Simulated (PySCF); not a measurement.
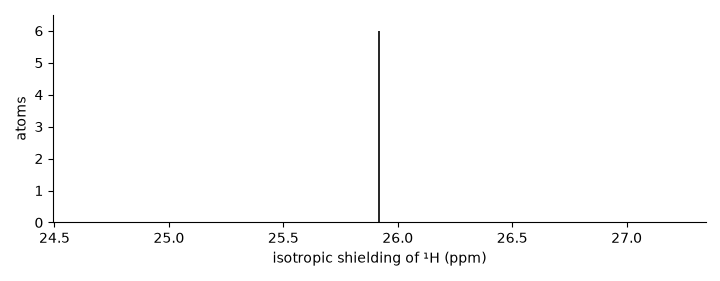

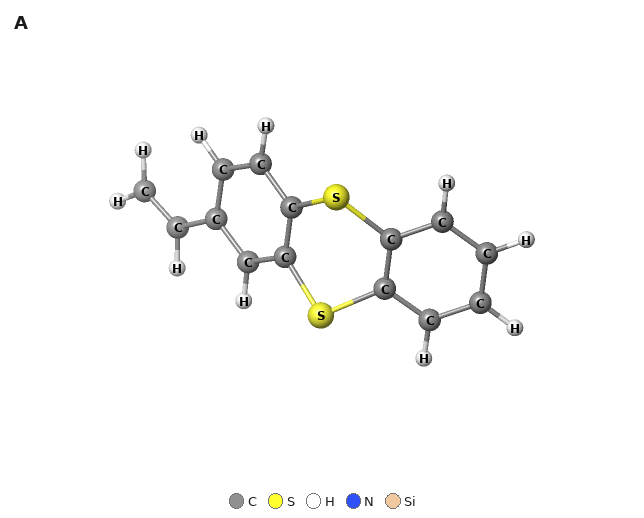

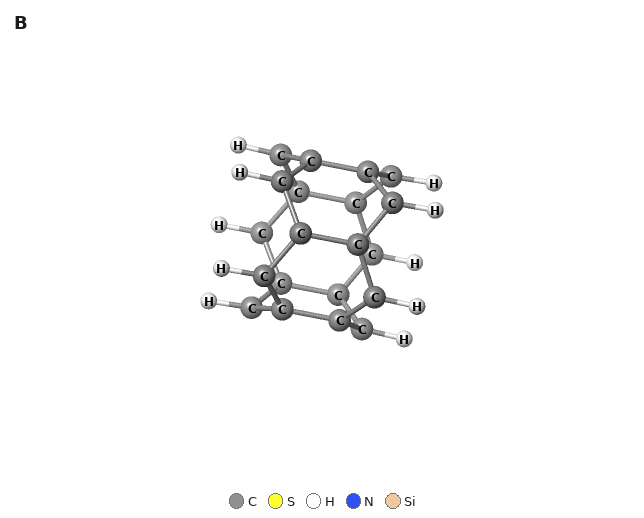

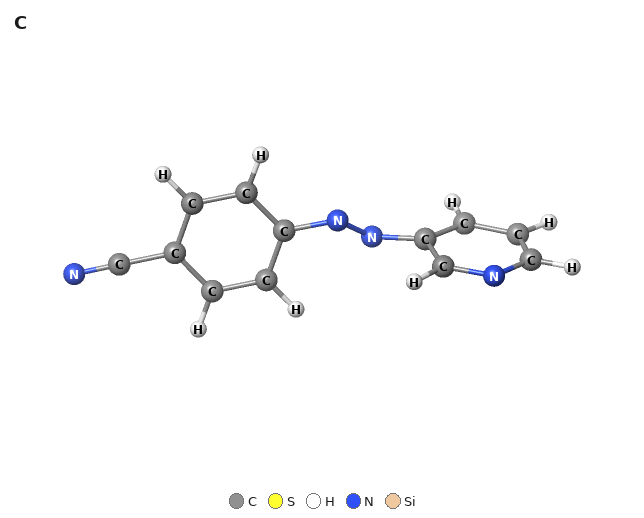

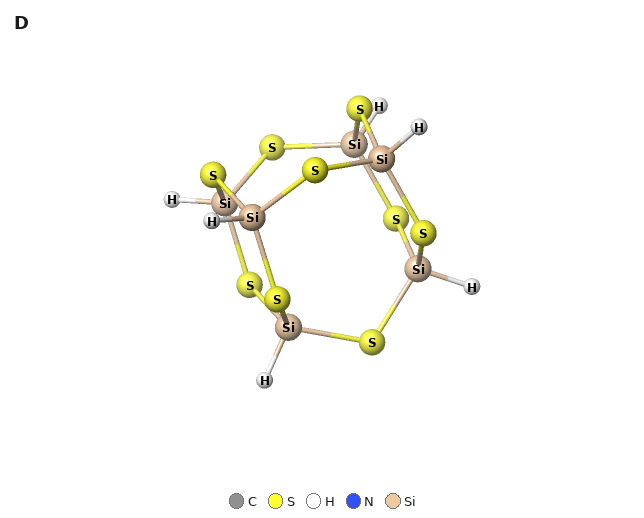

The sticks are computed shieldings of one of the molecules, for one fixed geometry (GFN2-xTB) with near-equal lines merged to their mean. Low shielding means a high chemical shift. Method: GIAO B97-D/pcSseg-1 NMR shielding, non-relativistic, gas phase (PySCF 2.14.0).

> Match the spectrum to a structure.

D, `S1[SiH]2S[SiH]3S[SiH]1S[SiH]1S[SiH](S[SiH](S1)S3)S2`. Its 6 H atoms give lines at 25.92 (6 atoms) ppm.

The geometry is semi-empirical. Around Si such bond lengths and angles can be off by a tenth of an ångström or more and by several degrees, and values that hang on the shape move with them.

Time and hardware: 4 timed runs behind this (B97-D/pcSseg-1 NMR shielding; inputs of 21 to 30 atoms) took 33 to 92 s of wall time each, on one thread of Arm Neoverse N1. The hosts were shared, so the times are rough.
